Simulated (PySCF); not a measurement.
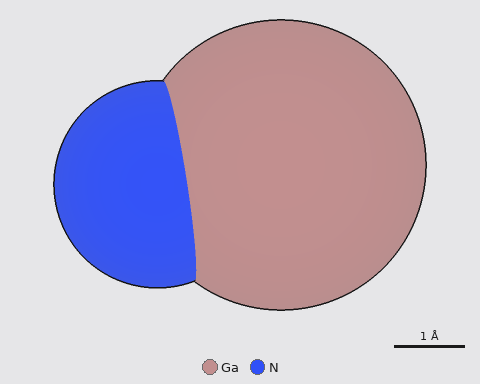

A diatomic species, drawn at its r2SCAN/3-21G (UKS) bond length. The species is neutral and a spin triplet. Singly occupied orbitals: π↑ σ↑. Program: PySCF 2.14.0; non-relativistic.

Give the equilibrium distance, the harmonic wavenumber and the dissociation energy to ground-configuration atoms with BP86/3-21G (UKS); CCSD(T)/3-21G (ROHF); LC-wPBE/3-21G (UKS); MP2/3-21G (ROHF); PBE/3-21G (UKS); PBE0/3-21G (UKS); SCS-MP2/3-21G (ROHF); r2SCAN/3-21G (UKS).

The species is GaN.

```json
{"level": "BP86/3-21G (UKS)", "r_e (Å)": "1.793", "ω_e (cm⁻¹)": "735", "D_e (eV)": "3.26"}
{"level": "CCSD(T)/3-21G (ROHF)", "r_e (Å)": "1.855", "ω_e (cm⁻¹)": "664", "D_e (eV)": "1.75"}
{"level": "LC-wPBE/3-21G (UKS)", "r_e (Å)": "1.787", "ω_e (cm⁻¹)": "730", "D_e (eV)": "2.39"}
{"level": "MP2/3-21G (ROHF)", "r_e (Å)": "1.857", "ω_e (cm⁻¹)": "678", "D_e (eV)": "1.28"}
{"level": "PBE/3-21G (UKS)", "r_e (Å)": "1.794", "ω_e (cm⁻¹)": "733", "D_e (eV)": "3.25"}
{"level": "PBE0/3-21G (UKS)", "r_e (Å)": "1.806", "ω_e (cm⁻¹)": "713", "D_e (eV)": "2.55"}
{"level": "SCS-MP2/3-21G (ROHF)", "r_e (Å)": "1.858", "ω_e (cm⁻¹)": "677", "D_e (eV)": "1.29"}
{"level": "r2SCAN/3-21G (UKS)", "r_e (Å)": "1.795", "ω_e (cm⁻¹)": "736", "D_e (eV)": "2.75"}
```

The run warned: large T1 diagnostic.
